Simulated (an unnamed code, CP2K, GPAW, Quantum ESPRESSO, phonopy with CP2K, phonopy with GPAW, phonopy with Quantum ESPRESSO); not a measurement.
# LiSc (Pm-3m): zone-centre modes from displaced atoms

Aim: the zone-centre modes of LiSc (Pm-3m) from the forces on displaced atoms, in more than one program.

Program: the unnamed code. Level of theory: DFT LDA, scalar-relativistic, plane waves, PAW (first level). Results are calculated unless marked as measured.

The structure was built from a prototype and need not be the compound's stable phase.

**1. The structure**

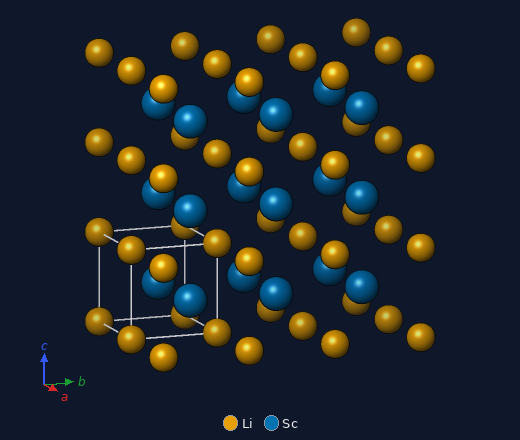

The starting structure, seen slightly off an axis (lithium orange, scandium blue). 2×3×3 cells are drawn. Some periodic images of atoms are drawn too.

**2. A first look**

A cheap run with smearing and empty bands tells whether the crystal has a gap, which sets the smearing width and the k meshes later on.

input.yaml

```yaml
crystal:
  lattice:
    - [3.52230651, 0.0, 0.0]
    - [0.0, 3.52230651, 0.0]
    - [0.0, 0.0, 3.52230651]
  atoms:
    - { symbol: Li, position: [0.0, 0.0, 0.0] }
    - { symbol: Sc, position: [0.5, 0.5, 0.5] }
kpoints:
  mp_grid: { grid: [6, 6, 6] }
hamiltonian:
  xc: lda
scf:
  occupations: { method: gaussian, width: 0.1 }
output:
  forces: true
  stress: true
  eigenvalues: true
```

Run with:

```sh
dft run input.yaml --threads 2 --pin off --max-ram 5120MiB --backend cpu --events-out ev --progress --plain --runs-dir out
```

Numbers of over 12 decimals in the logs are rounded to 6 here.

Output:

```text
Engine: dft, aarch64-unknown-linux-gnu
Pseudopotentials: kind: paw
Pseudopotential: Li, paw, valence charge 3, recommended cutoff 420 eV (normal), Li.paw
Pseudopotential: Sc, paw, valence charge 11, recommended cutoff 420 eV (normal), Sc.paw
Functional definition: SPW92
  exchange = slater_x
  correlation = pw_c
Crystal: 2 atoms, lattice volume = 43.700 Å³
Basis set: ecut = 420 eV, 847 PW (Γ)
Bands: 11, of which v1, the nominal top of the filled ones, is band 7 counted from 1 (6 counted from 0)
Symmetry: 48 space group operations
Space group: Pm-3m (ITA 221), of the structure as read, at distance tolerance 3.5e-5 Å
k-points: 20 of 216
Non-local potential: Li, projectors of the file, l = 0: 3, l = 1: 2, l = 2: 1
Non-local potential: Sc, projectors of the file, l = 0: 3, l = 1: 2, l = 2: 3, l = 3: 1
PAW form: soft (Blöchl's): semilocal exchange-correlation on the pseudo side does not see the compensation charge
[...]
E_ewald      = -862.138386
  E_core_change = 0.304923  (= ΣΔE_core)
  E_smearing   = -0.015362  (= −TS)
  E_closure    = 0.000000  (closes the sum)
  Σ components = -2290.120747   (vs F -2290.120747, Δ=0.00e0)
--- Forces (eV/Å), atoms counted from 1 ---
  atom   1  Li    -0.00000000    -0.00000000    -0.00000000
  atom   2  Sc     0.00000000     0.00000000     0.00000000
  max |Σ_I F_I| component: 4.19e-30 eV/Å
--- Stress (GPa, compression-positive) ---
       -3.687458       0.000000       0.000000
        0.000000      -3.687458       0.000000
        0.000000       0.000000      -3.687458
  P = ⅓ Tr σ = -3.6875 GPa (-36.875 kbar)
--- Band table (eV; the first three rows and the last of 20) ---
  k-point 0: bands = [... 3 lower, -22.8669, -22.8669, 1.0420, 5.4706, 5.4706, 7.8630, 7.8630, 7.8630]
  k-point 1: bands = [... 3 lower, -22.8647, -22.8647, 1.3622, 5.4518, 5.5684, 7.5217, 7.5217, 7.8856]
  k-point 2: bands = [... 3 lower, -22.8604, -22.8604, 2.2071, 5.0809, 5.7784, 7.0098, 7.0098, 7.9313]
  k-point 19: bands = [... 3 lower, -22.9449, -22.9449, 4.8097, 4.8097, 4.8097, 8.4909, 8.4909, 9.6521]
[key lines of the parts left out:]
SCF converged after 6 iterations
Free energy (F): -2290.120747 eV
Fermi energy:    5.473094 eV
```

Elapsed: 0.42 s, on 2 threads of Arm Neoverse V2, shared host; peak memory 0.27 GiB.

Numbers from this step:

```
pressure          : -3.687 GPa
volume per atom   : 21.85 Å³
gap on the k-mesh : 0 eV
```

No gap opens on this mesh, so smearing is kept; the start stands at -3.7 GPa.

**3. Relaxing the cell and atoms**

Harmonic phonons need atoms free of forces, and the cell at zero pressure is wanted, so the reference level first brings cell and atoms to rest.

input.yaml, the sections that differ from step 2:

```yaml
kpoints:
  mp_grid: { grid: [10, 10, 10] }
relax:
  adjacent_minimum: "off"
  f_tol: 0.005
  max_steps: 80
  cell: { stress_tol: 0.05 }
# crystal, hamiltonian, scf, output: as in step 2
```

Output:

```text
[...]
Crystal: 2 atoms, lattice volume = 43.700 Å³
Basis set: ecut = 420 eV, 847 PW (Γ)
Bands: 11, of which v1, the nominal top of the filled ones, is band 7 counted from 1 (6 counted from 0)
Symmetry: 48 space group operations
[...]
k-points: 56 of 1000
[...]
SCF iter   1: F=—  HF=-2290.139700 eV  |F-HF|=—  |Δ(HF+E_count)|=         —  Δρ=4.43e-3  dr2=6.19e-3  ethr=1.77e-3  ⟨swp⟩=4.0  Hψ=3051  notcnv=0
[...]
SCF iter   6: F=-2290.133805 eV  HF=-2290.133805 eV  |F-HF|=3.45e-8  |Δ(HF+E_count)|=   2.41e-7  Δρ=1.08e-5  dr2=6.12e-8  ethr=7.14e-10  ⟨swp⟩=2.6  Hψ=1976  notcnv=0
SCF 1 converged in 6 iterations: F = -2290.133805 eV  dr2 = 6.12e-8
[...]
relax step   1: F+E_penalty+E_count = -2290.13380546 eV  Δ(F+E_penalty+E_count) = +0.000e0 eV  max|allowed force component| = 4.261e-30 eV/Å  Δτ_max = 0.0000 Å  P = -3.684 GPa  Ω = 43.700 Å³  (6 SCF iters, dr2 threshold 1.00e-7 eV, accepted)
[...]
relax step   2: F+E_penalty+E_count = -2290.18774517 eV  Δ(F+E_penalty+E_count) = -5.394e-2 eV  max|allowed force component| = 3.698e-32 eV/Å  Δτ_max = 0.0000 Å  P = +1.124 GPa  Ω = 38.121 Å³  energy of the carried Pulay correction = +2.075e-4 eV  (5 SCF iters, dr2 threshold 2.00e-7 eV, accepted)
[...]
relax step   4: F+E_penalty+E_count = -2290.19118821 eV  Δ(F+E_penalty+E_count) = -8.845e-5 eV  max|allowed force component| = 4.220e-30 eV/Å  Δτ_max = 0.0000 Å  P = -0.006 GPa  Ω = 39.139 Å³  energy of the carried Pulay correction = +1.675e-4 eV  (4 SCF iters, dr2 threshold 6.83e-8 eV, accepted)
[...]
relax step   5: F+E_penalty+E_count = -2290.19101556 eV  Δ(F+E_penalty+E_count) = +1.726e-4 eV  max|allowed force component| = 3.151e-30 eV/Å  Δτ_max = 0.0000 Å  P = -0.005 GPa  Ω = 39.139 Å³  stress off target by 5.17e-3 GPa  SCF on the basis re-selected at this cell (its energy is not comparable with the rows above)  (5 SCF iters)
basis re-selected at this cell: Δ(F+E_penalty+E_count) = +1.726e-4 eV, ΔP = +0.000 GPa vs the last step (what re-selecting the basis moved, of the pressure what is left beyond the Pulay correction that the steps carried, after the strain that the cell walked since its last selection, with what the two solves' SCF thresholds leave and, on support functions, any second-order correction that the steps lacked; it is no m [...]
SCF converged after 5 iterations
Free energy (F): -2290.191016 eV
[...]
Internal energy: -2290.173756 eV  (E = F + TS)
E sigma→0 (E₀):  -2290.182386 eV
Entropy (-TS):   -0.017259 eV (-8.630 meV/atom)
Fermi energy:    6.367318 eV
[...]
--- Stress (GPa, compression-positive) ---
       -0.005172       0.000000       0.000000
        0.000000      -0.005172       0.000000
        0.000000       0.000000      -0.005172
  P = ⅓ Tr σ = -0.0052 GPa (-0.052 kbar)
--- Band table (eV; the first three rows and the last of 56) ---
  k-point 0: bands = [... 3 lower, -21.7218, -21.7218, 1.7843, 6.3227, 6.3227, 9.0941, 9.0941, 9.0941]
  k-point 1: bands = [... 3 lower, -21.7205, -21.7205, 1.9100, 6.3295, 6.3651, 8.9249, 8.9249, 9.1043]
  k-point 2: bands = [... 3 lower, -21.7172, -21.7172, 2.2690, 6.3014, 6.4799, 8.5562, 8.5562, 9.1310]
  k-point 55: bands = [... 3 lower, -21.8362, -21.8362, 5.5635, 5.5635, 5.5635, 9.8220, 9.8220, 11.0749]
--- Relaxed structure (4 steps of the walk, 4 accepted, 1 SCFs on fresh bases) ---
  F+E_penalty+E_count = -2290.19101556 eV   max|allowed force component| = 3.151e-30 eV/Å   (the final SCF, on the basis selected at the relaxed cell)
  cell:  # Å, volume = 39.1390 Å³
    - [3.395236, 0, 0.0]
    - [0, 3.395236, 0]
    - [0.0, 0, 3.395236]
  atoms:
    - { symbol: Li, position: [0, 0, 0] }
    - { symbol: Sc, position: [0.5, 0.5, 0.5] }
```

Elapsed: 3.9 s, on 2 threads; peak memory 0.32 GiB; 7.2 s of CPU time.

Step by step:

```tsv
step	energy less that of the first step (eV)	largest force component (eV/Å)	pressure (GPa)	volume (Å³)
1	0.0000	0.0000	-3.68	43.70
2	-0.0539	0.0000	1.12	38.12
3	-0.0573	0.0000	-0.17	39.29
4	-0.0574	0.0000	-0.01	39.14
5*	-0.0572	0.0000	-0.01	39.14
```

Relaxation steps marked * repeat the geometry before them on a plane-wave basis chosen anew for their cell, so energy and pressure can jump there.

The run keeps the 48 symmetry operations that it works with, so distortions that break them were not tested.

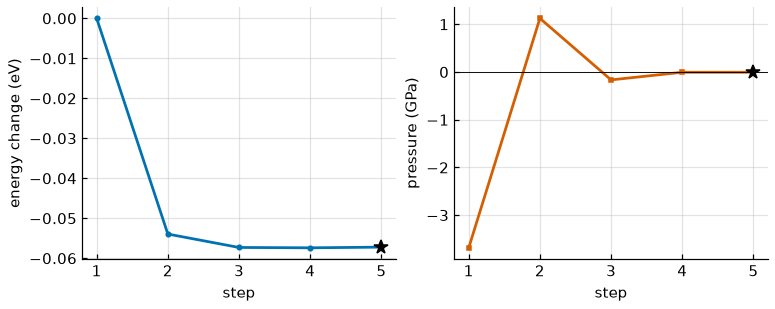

Energy and pressure along the relaxation. Stars mark steps on a basis chosen anew.

```tsv
conventional cell, symmetrised	before	after	change
a (Å)	3.522	3.395	-3.6 %
b (Å)	3.522	3.395	-3.6 %
c (Å)	3.522	3.395	-3.6 %
volume (Å³/atom)	21.85	19.57	-10.4 %
```

Final coordinates:

```xyz
2
Lattice="3.3952 0.0000 0.0000 0.0000 3.3952 0.0000 0.0000 0.0000 3.3952" Properties=species:S:1:pos:R:3 pbc="T T T"
Li    0.0000    0.0000    0.0000
Sc    1.6976    1.6976    1.6976
```

Numbers from this step:

```yaml
pressure: -0.005172 GPa
volume_per_atom: 19.57 Å³
```

**4. Relaxing the cell and atoms**

The search is taken up again from its last cell.

input.yaml, the sections that differ from step 3:

```yaml
crystal:
  lattice:
    - [3.3952357162, 0.0, 0.0]
    - [0.0, 3.3952357162, 0.0]
    - [0.0, 0.0, 3.3952357162]
  atoms:
    - { symbol: Li, position: [0.0, 0.0, 0.0] }
    - { symbol: Sc, position: [0.5, 0.5, 0.5] }
output:
  forces: true
  stress: true
  eigenvalues: true
  write_density: true
  write_potential: true
  elf: true
  volumetric_format: npy
# kpoints, hamiltonian, scf, relax: as in step 3
```

Output:

```text
[...]
Crystal: 2 atoms, lattice volume = 39.139 Å³
Basis set: ecut = 420 eV, 751 PW (Γ)
Bands: 11, of which v1, the nominal top of the filled ones, is band 7 counted from 1 (6 counted from 0)
Symmetry: 48 space group operations
[...]
k-points: 56 of 1000
[...]
SCF iter   1: F=—  HF=-2290.197383 eV  |F-HF|=—  |Δ(HF+E_count)|=         —  Δρ=4.90e-3  dr2=6.08e-3  ethr=1.77e-3  ⟨swp⟩=4.1  Hψ=3118  notcnv=0
[...]
SCF iter   7: F=-2290.191016 eV  HF=-2290.191016 eV  |F-HF|=7.28e-12  |Δ(HF+E_count)|=  1.05e-10  Δρ=4.01e-7  dr2=4.88e-11  ethr=1.31e-11  ⟨swp⟩=3.1  Hψ=2682  notcnv=0
SCF 1 converged in 7 iterations: F = -2290.191016 eV  dr2 = 4.88e-11
[...]
relax step   1: F+E_penalty+E_count = -2290.19101556 eV  Δ(F+E_penalty+E_count) = +0.000e0 eV  max|allowed force component| = 2.437e-29 eV/Å  Δτ_max = 0.0000 Å  P = -0.005 GPa  Ω = 39.139 Å³  (7 SCF iters, dr2 threshold 1.00e-7 eV, accepted)
[...]
SCF 2 converged in 2 iterations: F = -2290.191016 eV  dr2 = 1.56e-11
relax step   2: F+E_penalty+E_count = -2290.19101556 eV  Δ(F+E_penalty+E_count) = -7.276e-12 eV  max|allowed force component| = 8.464e-30 eV/Å  Δτ_max = 0.0000 Å  P = -0.005 GPa  Ω = 39.139 Å³  stress off target by 5.17e-3 GPa  SCF on the basis re-selected at this cell (its energy is not comparable with the rows above)  (2 SCF iters)
basis re-selected at this cell: Δ(F+E_penalty+E_count) = -7.276e-12 eV, ΔP = +0.000 GPa vs the last step (what re-selecting the basis moved, of the pressure what is left beyond the Pulay correction that the steps carried, after the strain that the cell walked since its last selection, with what the two solves' SCF thresholds leave and, on support functions, any second-order correction that the steps lacked; it is no  [...]
SCF converged after 2 iterations
Free energy (F): -2290.191016 eV
[...]
Internal energy: -2290.173756 eV  (E = F + TS)
E sigma→0 (E₀):  -2290.182386 eV
Entropy (-TS):   -0.017259 eV (-8.630 meV/atom)
Fermi energy:    6.367319 eV
[...]
--- Stress (GPa, compression-positive) ---
       -0.005168       0.000000       0.000000
        0.000000      -0.005168       0.000000
        0.000000       0.000000      -0.005168
  P = ⅓ Tr σ = -0.0052 GPa (-0.052 kbar)
--- Band table (eV; the first three rows and the last of 56) ---
  k-point 0: bands = [... 3 lower, -21.7218, -21.7218, 1.7843, 6.3227, 6.3227, 9.0941, 9.0941, 9.0941]
  k-point 1: bands = [... 3 lower, -21.7205, -21.7205, 1.9100, 6.3295, 6.3651, 8.9249, 8.9249, 9.1043]
  k-point 2: bands = [... 3 lower, -21.7172, -21.7172, 2.2690, 6.3014, 6.4799, 8.5562, 8.5562, 9.1310]
  k-point 55: bands = [... 3 lower, -21.8362, -21.8362, 5.5635, 5.5635, 5.5635, 9.8220, 9.8220, 11.0749]
--- Relaxed structure (1 steps of the walk, 1 accepted, 1 SCFs on fresh bases) ---
[...]
cell:  # Å, volume = 39.1390 Å³
    - [3.3952357162, 0.0, 0.0]
    - [0.0, 3.3952357162, 0.0]
    - [0.0, 0.0, 3.3952357162]
  atoms:
    - { symbol: Li, position: [0.0, 0.0, 0.0] }
    - { symbol: Sc, position: [0.5, 0.5, 0.5] }
```

Elapsed: 1.7 s, on 2 threads; peak memory 0.32 GiB; 3.2 s of CPU time.

Little changed from the start: no atom moved by 0.005 Å and no cell edge by 0.1 %.

Worked out from the results:

```yaml
pressure: -0.005168 GPa
```

**5. Tight relaxation**

Linear response wants forces and stress near zero, so the relaxation is tightened. Mesh or smearing change with it, which can move the cell a little.

input.yaml, the sections that differ from step 4:

```yaml
kpoints:
  mp_grid: { grid: [12, 12, 12] }
scf:
  occupations: { method: methfessel_paxton, width: 0.15 }
output:
  forces: true
  stress: true
  eigenvalues: true
relax:
  adjacent_minimum: "off"
  f_tol: 0.001
  max_steps: 60
  cell: { stress_tol: 0.01 }
# crystal, hamiltonian: as in step 4
```

Output:

```text
[...]
Crystal: 2 atoms, lattice volume = 39.139 Å³
Basis set: ecut = 420 eV, 751 PW (Γ)
Bands: 11, of which v1, the nominal top of the filled ones, is band 7 counted from 1 (6 counted from 0)
Symmetry: 48 space group operations
[...]
k-points: 84 of 1728
[...]
SCF iter   1: F=—  HF=-2290.190459 eV  |F-HF|=—  |Δ(HF+E_count)|=         —  Δρ=4.87e-3  dr2=5.65e-3  ethr=1.77e-3  ⟨swp⟩=4.0  Hψ=4381  notcnv=0
[...]
SCF iter   7: F=-2290.184355 eV  HF=-2290.184355 eV  |F-HF|=1.32e-11  |Δ(HF+E_count)|=  1.20e-10  S|Δr|=    0.00e0  Δρ=3.98e-7  dr2=4.89e-11  ethr=9.72e-12  ⟨swp⟩=1.0  Hψ=2765  notcnv=0
SCF 1 converged in 7 iterations: F = -2290.184355 eV  dr2 = 4.89e-11
[...]
relax step   1: F+E_penalty+E_count = -2290.18435485 eV  Δ(F+E_penalty+E_count) = +0.000e0 eV  max|allowed force component| = 7.560e-30 eV/Å  Δτ_max = 0.0000 Å  P = -0.011 GPa  Ω = 39.139 Å³  (7 SCF iters, dr2 threshold 1.00e-7 eV, accepted)
[...]
relax step   2: F+E_penalty+E_count = -2290.18435580 eV  Δ(F+E_penalty+E_count) = -9.502e-7 eV  max|allowed force component| = 2.636e-30 eV/Å  Δτ_max = 0.0000 Å  P = +0.006 GPa  Ω = 39.123 Å³  energy of the carried Pulay correction = +6.574e-7 eV  (4 SCF iters, dr2 threshold 3.24e-10 eV, accepted)
[...]
relax step   3: F+E_penalty+E_count = -2290.18435427 eV  Δ(F+E_penalty+E_count) = +1.531e-6 eV  max|allowed force component| = 3.139e-30 eV/Å  Δτ_max = 0.0000 Å  P = +0.006 GPa  Ω = 39.123 Å³  stress off target by 5.69e-3 GPa  SCF on the basis re-selected at this cell (its energy is not comparable with the rows above)  (4 SCF iters)
[...]
SCF converged after 4 iterations
Stability not checked: this state was not tested for a lower state beside it, because cold or Methfessel-Paxton smearing, or corrected tetrahedra, fill the levels in a way that the test cannot read (fill_not_monotonic; see scf.lower_state_search)
Free energy (F): -2290.184354 eV
[...]
Internal energy: -2290.182452 eV  (E = F + TS)
E sigma→0 (E₀):  -2290.183879 eV
Entropy (-TS):   -0.001902 eV (-0.951 meV/atom)
Fermi energy:    6.362980 eV
[...]
--- Stress (GPa, compression-positive) ---
        0.005687       0.000000      -0.000000
        0.000000       0.005687       0.000000
       -0.000000       0.000000       0.005687
  P = ⅓ Tr σ = 0.0057 GPa (0.057 kbar)
--- Band table (eV; the first three rows and the last of 84) ---
  k-point 0: bands = [... 3 lower, -21.7235, -21.7235, 1.7871, 6.3226, 6.3226, 9.0939, 9.0939, 9.0939]
  k-point 1: bands = [... 3 lower, -21.7226, -21.7226, 1.8747, 6.3283, 6.3522, 8.9732, 8.9732, 9.1010]
  k-point 2: bands = [... 3 lower, -21.7202, -21.7202, 2.1289, 6.3219, 6.4352, 8.6872, 8.6872, 9.1206]
  k-point 83: bands = [... 3 lower, -21.8381, -21.8381, 5.5645, 5.5645, 5.5645, 9.8215, 9.8215, 11.0795]
--- Relaxed structure (2 steps of the walk, 2 accepted, 1 SCFs on fresh bases) ---
[...]
cell:  # Å, volume = 39.1227 Å³
    - [3.394765, 0, 0]
    - [0, 3.394765, 0.0]
    - [0, 0.0, 3.394765]
  atoms:
    - { symbol: Li, position: [0, 0, 0] }
    - { symbol: Sc, position: [0.5, 0.5, 0.5] }
```

Run time: 3.2 s. Hardware: 2 threads; peak memory 0.34 GiB.

Little changed from the start: no atom moved by 0.005 Å and no cell edge by 0.1 %.

Numbers from this step:

- pressure: 0.005687 GPa
- volume per atom: 19.56 Å³

The pressure is down to 0.006 GPa, small enough for phonons.

**6. Linear response in the unnamed code**

Linear response needs no supercell and no finite shift, so it serves as the reference.

input.yaml

```yaml
crystal:
  lattice:
    - [3.3947648905, 0.0, 0.0]
    - [0.0, 3.3947648905, 0.0]
    - [0.0, 0.0, 3.3947648905]
  atoms:
    - { symbol: Li, position: [0.0, 0.0, 0.0] }
    - { symbol: Sc, position: [0.5, 0.5, 0.5] }
kpoints:
  mp_grid: { grid: [12, 12, 12] }
hamiltonian:
  xc: lda
scf:
  occupations: { method: fermi_dirac, width: 0.1 }
output:
  eigenvalues: true
phonons:
  method: dfpt
```

Output:

```text
[...]
Crystal: 2 atoms, lattice volume = 39.123 Å³
Basis set: ecut = 420 eV, 751 PW (Γ), exchange–correlation on 48×48×48 points (8 copies of the dense FFT grid, shifted against one another)
Bands: 11, of which v1, the nominal top of the filled ones, is band 7 counted from 1 (6 counted from 0)
Symmetry: 48 space group operations
k-points: 196 of 1728 (irreducible under 8 space group operations, time reversal used)
[...]
SCF iter   1: F=—  HF=-2290.238428 eV  |F-HF|=—  |Δ(HF+E_count)|=         —  Δρ=5.11e-3  dr2=8.22e-3  ethr=1.77e-3  ⟨swp⟩=4.0  Hψ=10931  notcnv=0
[...]
SCF iter   8: F=-2290.231369 eV  HF=-2290.231369 eV  |F-HF|=4.55e-13  |Δ(HF+E_count)|=  3.37e-11  Δρ=2.59e-8  dr2=9.05e-14  ethr=1.00e-12  ⟨swp⟩=4.2  Hψ=7492  notcnv=0
SCF 1 converged in 8 iterations: F = -2290.231369 eV  dr2 = 9.05e-14
[...]
DFPT response loops at Γ: preconditioner auto → Kerker (q_TF=auto, 2.299 Å⁻¹) (partly filled bands, converged f_vac=0.000); β = 1.00, the filter's whole step (`scf.mixing.beta` (0.50) is not read by the response loops under this deck's `scf.mixing.preconditioner`; to damp them name `kerker` or `kerker_dos`, under which they read `scf.mixing.beta`, and type it under 1.00, their step now; both keys bind the ground state too); Broyden in place of MSR1
SCF converged after 8 iterations
Free energy (F): -2290.231369 eV
[...]
Internal energy: -2290.139892 eV  (E = F + TS)
E sigma→0 (E₀):  -2290.185630 eV
Entropy (-TS):   -0.091477 eV (-45.739 meV/atom)
Fermi energy:    6.365447 eV
[...]
--- Band table (eV; the first three rows and the last of 196) ---
  k-point 0: bands = [... 3 lower, -21.6906, -21.6906, 1.7882, 6.3409, 6.3409, 9.1206, 9.1206, 9.1206]
  k-point 1: bands = [... 3 lower, -21.6897, -21.6897, 1.8758, 6.3460, 6.3706, 8.9989, 8.9989, 9.1277]
  k-point 2: bands = [... 3 lower, -21.6873, -21.6873, 2.1301, 6.3376, 6.4540, 8.7109, 8.7109, 9.1473]
  k-point 195: bands = [... 3 lower, -21.8054, -21.8054, 5.5746, 5.5746, 5.5746, 9.8513, 9.8513, 11.0850]
--- Phonons (Γ-DFPT): 2 representative perturbations + reference, on 196 of 1728 k-points (Σ response iterations 6) ---
  k mesh reduced under 8 symmetry operations, with k and −k counted as one. Each operation leaves every solved perturbation unchanged. A smaller set is not used because it would not reduce the number of displacements times k-points to solve
  ASR residual: 1.596e-3 → 0.000e0 eV/Å²; symmetrization residual: 3.787e-7 eV/Å²
  ASR residual per site (eV/Å²): 3.32e-6 1.60e-3
  Γ frequencies (cm⁻¹): 0.00 0.00 0.00 371.57 371.57 371.57
  non-analytic LO–TO correction: not included (Born effective charges unavailable; polar crystals: no LO–TO splitting at Γ)
```

Elapsed: 9.4 s, on 2 threads; peak memory 0.54 GiB; 18 s of CPU time.

Numbers from this step:

- sum-rule residual before enforcement: 0.001596 eV/Å²
- highest optical zone-centre mode (no LO-TO term): 371.6 cm⁻¹
- lowest optical zone-centre mode: 371.6 cm⁻¹

No LO-TO term; unit eigenvectors of the mass-weighted matrix. Modes at Γ, with each element's share of the kinetic energy:

```tsv
mode	frequency (cm⁻¹)	symmetry	Li %	Sc %
1	0.0	T1u	13	87
2	0.0	T1u	13	87
3	0.0	T1u	13	87
4	371.6	T1u	87	13
5	371.6	T1u	87	13
6	371.6	T1u	87	13
```

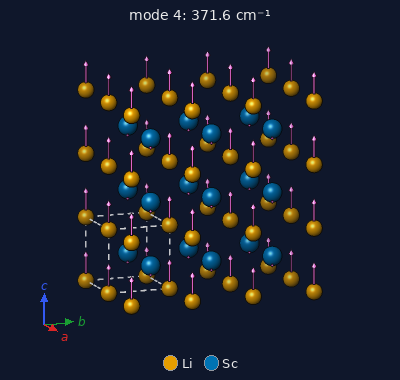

Displacement patterns of mode 4 at Γ; arrows are exaggerated. 2×3×3 cells are drawn. Some periodic images of atoms are drawn too.

The lowest optical mode at Γ lies at 372 cm⁻¹.

[end of part 1 of 3]

[Host names and launcher messages were left out of these logs when they were recorded.]

[Logs are printed without paths, hosts, clocks, repeated set-up lines and the standing remarks that a program may print on its own settings, such as how far it seeks lower states.]

[Hosts, paths, dates, database ids (printed as entryN), source tags and the programs' standing remarks are cut or masked in the printed files.]

[This study's Quantum ESPRESSO runs used version 7.5.]
